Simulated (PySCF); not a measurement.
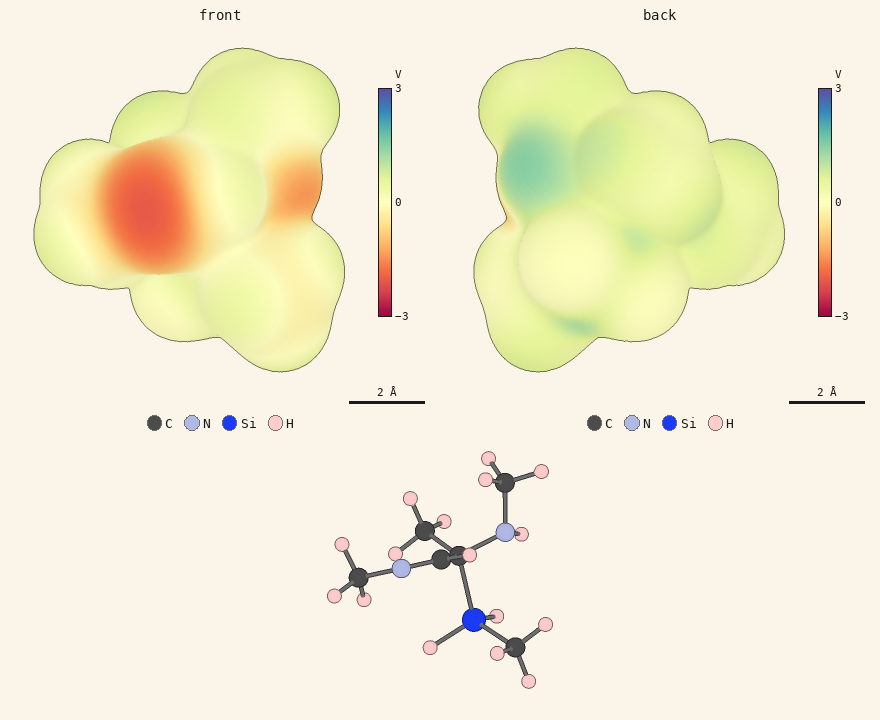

*C6H16N2Si. The molecular electrostatic potential painted on the density surface at 0.002 e/bohr³, seen from the front and from behind; red is negative and blue positive. The bare structure is drawn below in the same view.*

Geometry: GFN2-xTB.

Computed with PBE0/pcSseg-1, SCF density, gas phase, non-relativistic in PySCF 2.14.0.

The calculation's input:

```
{"job": {"kind": "nmr", "xc": "PBE0", "basis": "pcSseg-1"}, "charge": 0, "multiplicity": 1}
C     -2.104736     1.917265    -0.478772
N     -1.524838     0.929442    -1.342526
C     -0.677333     0.069661    -0.990898
C      0.012281    -0.239437     0.304131
C     -0.881008    -0.139259     1.548196
N      0.612787    -1.568328     0.158201
C     -0.318854    -2.676041     0.041858
Si     1.534515     0.949223     0.396761
C      2.551693     0.765344    -1.185587
H     -2.505537     2.703857    -1.120520
H     -1.394761     2.360866     0.224758
H     -2.935491     1.488108     0.085409
H     -0.327469    -0.564983    -1.801966
H     -1.840455    -0.628991     1.384058
H     -1.064012     0.891865     1.833622
H     -0.382491    -0.629856     2.384863
H      1.228872    -1.750445     0.945127
H     -0.880108    -2.885293     0.962842
H     -1.032638    -2.464405    -0.752623
H      0.244044    -3.570688    -0.225663
H      2.311498     0.548897     1.580354
H      1.083065     2.333012     0.591631
H      3.489929     1.304853    -1.106608
H      2.012800     1.157339    -2.043083
H      2.777313    -0.277863    -1.384432
```

Command:

```sh
OMP_NUM_THREADS=1 python probes_run.py task.json out
```

Describe the electrostatic potential map.

Answer. The most negative region (about −2.0 V, or −46 kcal/mol for a unit charge) lies over N2, the most positive (about +1.4 V, or +32 kcal/mol for a unit charge) over H17. N2 is a likely acceptor of a hydrogen bond.

How polar is the molecule by this calculation?

Answer. Its dipole moment is 2.35 D.

The PBE0/pcSseg-1 NMR shielding run behind this (25 atoms in its input) took 79 s (wall time) on one thread of Arm Neoverse V1, with a peak memory of 1.1 GiB. The host was shared with other jobs.
